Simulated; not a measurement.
# Electronic density of states of liquid ethanol at 300 K

Liquid ethanol at 300 K. The cell, 108 atoms, is a snapshot of molecular dynamics with a classical force field. Calculated with the PBE functional (a plane-wave cutoff of 420 eV and the Γ point alone). The curves show what each element contributes.

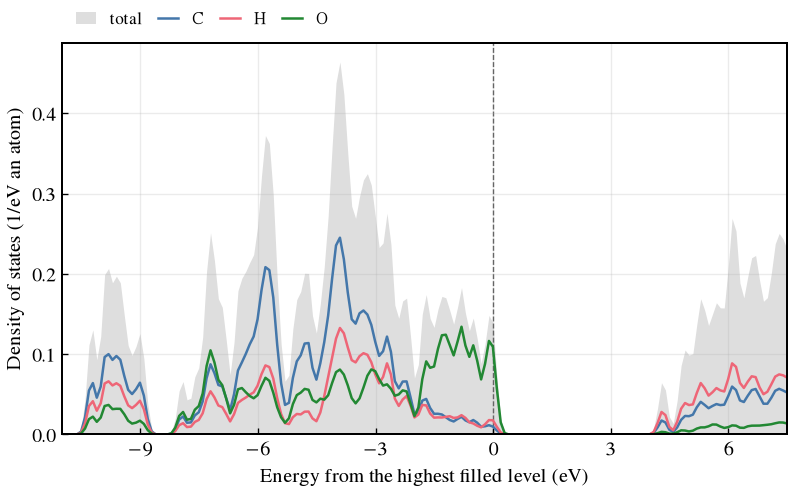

Filled and empty levels are 4.3 eV apart. Only the Γ point was run; other k-points may narrow this a little. The uppermost 1.5 eV of filled states are mostly O p (about 75 %), then H s (15 %). In the first eV above the gap, H s has the largest share (about 40 %). The coloured curves come from projections on atomic orbitals, which miss part of the empty states. PBE as a rule gives too small a gap. This cell is one sample of the disorder; single levels at the edges of the gap, and with them its width, differ from sample to sample.

Measured cost: 6.3 s on 4 threads of Intel Xeon 6975P-C (Granite Rapids), shared host (SCF and DOS, PBE+D4, H6C2O, 108 atoms, k-mesh 1×1×1, cutoff 420 eV).
